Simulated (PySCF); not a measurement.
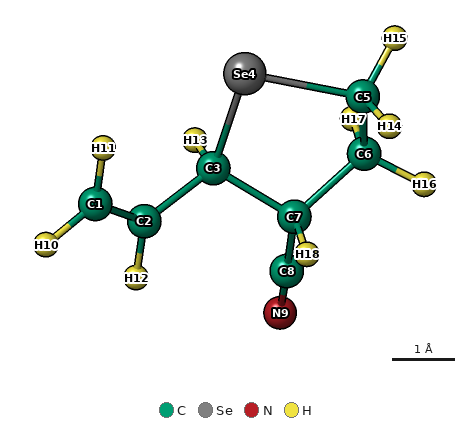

Figure 1. The input geometry (ball-and-stick view, seen at a tilt; atoms are numbered from 1 in the order of the input). Bond lengths as drawn: C–C 1.32 to 1.54 Å, C–H 1.08 to 1.10 Å, C–N 1.14 Å and C–Se 1.98 to 2.00 Å.

**NMR shielding calculation, with input and output: C7H9NSe**

- system: C7H9NSe
- method: GIAO PBE0/pcSseg-1 NMR shielding, non-relativistic, gas phase (PySCF 2.14.0)

The geometry comes from this level: GFN2-xTB. Figures and captions count atoms from 1; the log counts them from 0 in places.

Log:
```
coarse grid: 70960 points
cycle   1  E = -2727.3854559991  dE =  2.290e-01  |g| = 8.036e-01  |ddm| = 4.167e+00
cycle   2  E = -2727.2510605597  dE =  1.344e-01  |g| = 1.003e+00  |ddm| = 1.266e+00
cycle   3  E = -2727.4132443896  dE = -1.622e-01  |g| = 4.421e-01  |ddm| = 1.077e+00
cycle   4  E = -2727.4535087716  dE = -4.026e-02  |g| = 7.072e-02  |ddm| = 3.280e-01
cycle   5  E = -2727.4543540351  dE = -8.453e-04  |g| = 1.803e-02  |ddm| = 8.377e-02
cycle   6  E = -2727.4544389662  dE = -8.493e-05  |g| = 5.682e-03  |ddm| = 2.706e-02
cycle   7  E = -2727.4544468102  dE = -7.844e-06  |g| = 1.628e-03  |ddm| = 6.224e-03
final grid: 150872 points
cycle   8  E = -2727.4544254934  dE =  6.691e-07  |g| = 2.377e-03  |ddm| = 4.360e-03
cycle   9  E = -2727.4544228791  dE =  2.614e-06  |g| = 4.068e-03  |ddm| = 5.159e-03
cycle  10  E = -2727.4544268301  dE = -3.951e-06  |g| = 4.844e-04  |ddm| = 3.275e-03
cycle  11  E = -2727.4544268823  dE = -5.222e-08  |g| = 1.127e-04  |ddm| = 4.488e-04
cycle  12  E = -2727.4544268853  dE = -2.969e-09  |g| = 2.464e-05  |ddm| = 1.204e-04
cycle  13  E = -2727.4544268854  dE = -1.082e-10  |g| = 3.788e-06  |ddm| = 2.050e-05
```

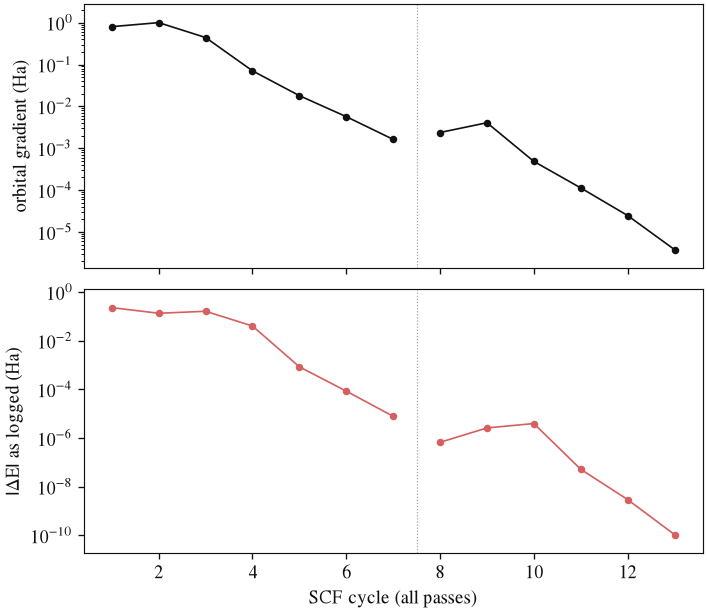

Figure 2. Convergence of the self-consistent field: orbital gradient and size of the energy change against the SCF cycle. The dotted line marks the change from a coarse to the final integration grid. The first 7 cycles use a coarse grid, the final grid takes over at cycle 8, and the field converges after 13 cycles in all.

```
converged SCF energy = -2727.4544268854

GIAO shielding tensors (ppm)
atom      isotropic    diamagn.    paramagn.     s11        s22        s33       span
  0 C       60.046     253.658    -193.612    -47.992     70.623    157.507    205.499
  1 C       44.185     254.670    -210.485    -73.232     49.935    155.853    229.086
  2 C      123.474     246.309    -122.835     80.452    140.836    149.135     68.683
  3 Se    1506.785    2998.088   -1491.304   1153.799   1219.587   2146.967    993.167
  4 C      153.299     247.315     -94.016    118.312    166.338    175.246     56.934
  5 C      145.563     246.587    -101.023    113.960    159.281    163.450     49.490
  6 C      147.464     249.380    -101.916    122.279    157.705    162.408     40.129
  7 C       62.201     259.595    -197.393    -55.347    -53.134    295.085    350.432
  8 N      -33.866     340.695    -374.561   -201.912   -191.082    291.395    493.308
  9 H       26.061      27.838      -1.777     23.718     24.555     29.909      6.192
 10 H       26.050      31.751      -5.701     22.402     22.959     32.789     10.387
 11 H       24.959      30.661      -5.702     21.679     24.105     29.093      7.414
 12 H       27.163      31.302      -4.139     22.685     25.863     32.941     10.256
 13 H       28.566      29.430      -0.864     22.286     26.260     37.152     14.866
 14 H       28.807      28.558       0.249     22.624     26.262     37.534     14.910
 15 H       29.226      28.514       0.712     23.518     27.381     36.779     13.261
 16 H       29.506      29.953      -0.446     25.217     27.886     35.415     10.197
 17 H       29.590      30.737      -1.147     26.107     28.525     34.139      8.032
```

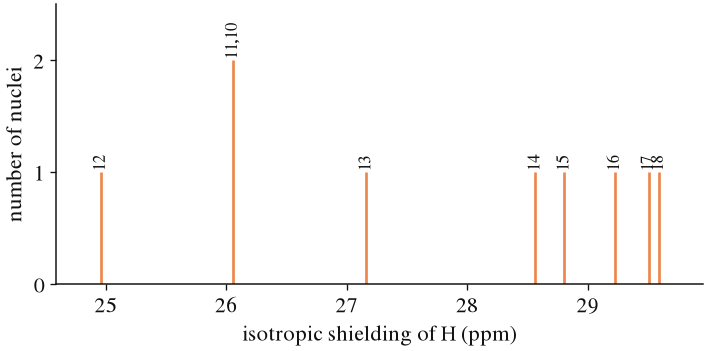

Figure 3. Isotropic shieldings of the hydrogen nuclei in this fixed geometry, labelled by atom number; shielding grows to the right, so chemical shift grows to the left. The least shielded is H12 (25.0 ppm), the most shielded H18 (29.6 ppm).

This output came from the following input.

Input file:
```
{"job": {"xc": "PBE0", "basis": "pcSseg-1", "kind": "nmr", "pop": false}, "charge": 0, "multiplicity": 1}
C      2.783155    -0.936556    -0.255618
C      1.909757     0.031502    -0.447975
C      0.436786    -0.140147    -0.618626
Se    -0.267685    -1.964655    -0.191427
C     -1.825526    -1.127388     0.693750
C     -1.835463     0.325838     0.256896
C     -0.381386     0.808246     0.274306
C     -0.267806     2.160907    -0.209833
N     -0.182832     3.225339    -0.617785
H      3.836790    -0.740974    -0.158936
H      2.471400    -1.968472    -0.184685
H      2.231776     1.064901    -0.518445
H      0.173887     0.042054    -1.669850
H     -1.683820    -1.222439     1.772206
H     -2.728002    -1.661542     0.401407
H     -2.458935     0.926773     0.922065
H     -2.230036     0.415256    -0.758400
H      0.009181     0.767675     1.299291
```

The first line tells a small driver script what to run in PySCF; the rest is the geometry in Å.

Launched with:
```bash
OMP_NUM_THREADS=1 python <driver script> task.json out
```

Key numbers:

| quantity | value |
| --- | --- |
| outcome | converged |
| total energy | −2727.454427 hartree |
| HOMO | −6.53 eV |
| LUMO | −0.41 eV |
| dipole moment | 2.94 D |
| isotropic shielding, C | 44.2 to 153.3 ppm |
| isotropic shielding, Se | 1506.8 ppm |
| isotropic shielding, N | −33.9 ppm |
| isotropic shielding, H | 25.0 to 29.6 ppm |
| hardware | 1 CPU thread, shared host |
| wall time | 49 s |
| peak memory | 1.1 GiB |

Notes:

Spin–orbit coupling is left out, which matters for the heavy atoms.

Hardware: one thread of Arm Neoverse V1. The machine was shared with other jobs.
